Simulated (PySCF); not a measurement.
```xyz
16
charge -1, multiplicity 1
C    -1.5990   -1.0515   -0.0066
N    -0.6434    0.0972   -0.1485
C    -1.2164    1.3773   -0.1533
P     0.4228   -0.1601   -1.4642
C     1.7063   -0.9030   -0.3471
P     2.6349    0.1749    1.0223
H    -1.1222   -2.0245   -0.7138
H    -1.3850   -1.3276    1.2741
H    -2.6604   -0.5350   -0.4207
H    -1.7213    1.4972    0.8145
H    -0.3057    1.9930   -0.1532
H    -1.9398    1.5263   -0.9241
H     2.5909   -1.2379   -0.9198
H     1.2888   -1.7804    0.1485
H     1.5701    1.1894    1.6202
H     3.2443    1.1272   -0.0392
```

Geometry: a distorted geometry made from a computed GFN2-xTB structure, not a minimum.

Work out the structure from the coordinates.

It has 16 atoms: 3 carbon, 10 hydrogen, 1 nitrogen and 2 phosphorus (C3H10NP2(-)). Its SMILES string is `CN(C)[P-]CP`. It has no ring. Coordination: 3 C tetrahedral; 1 N trigonal pyramidal; 1 P bent; 1 P trigonal pyramidal.

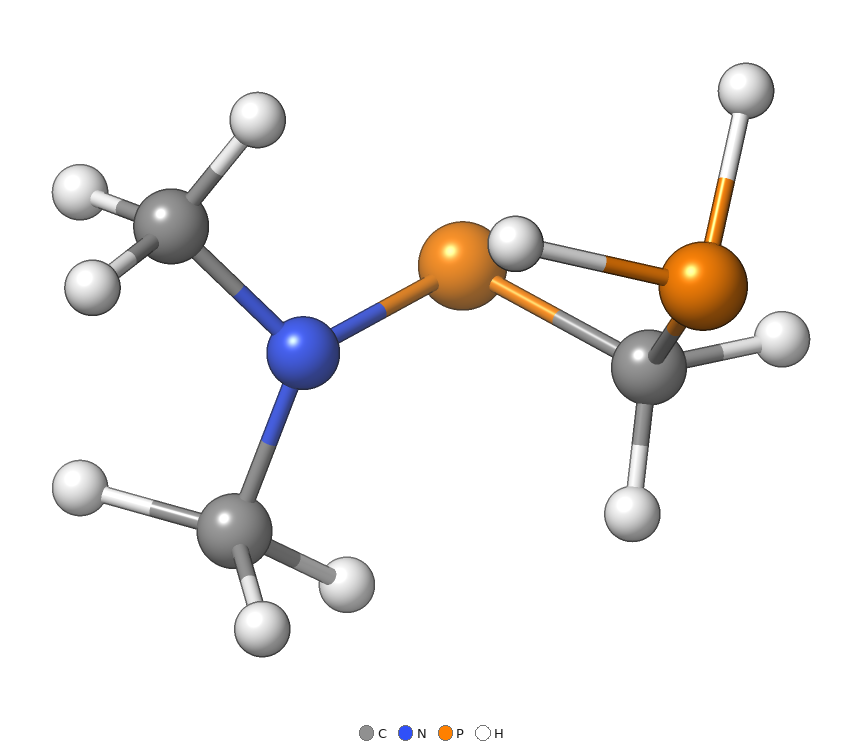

Cost: the TDDFT CAM-B3LYP/def2-SVPD run behind this (16 atoms in its input) took 40 s on one thread of Arm Neoverse V2, with a peak memory of 0.96 GiB. The host was shared with other jobs, which can slow a run.
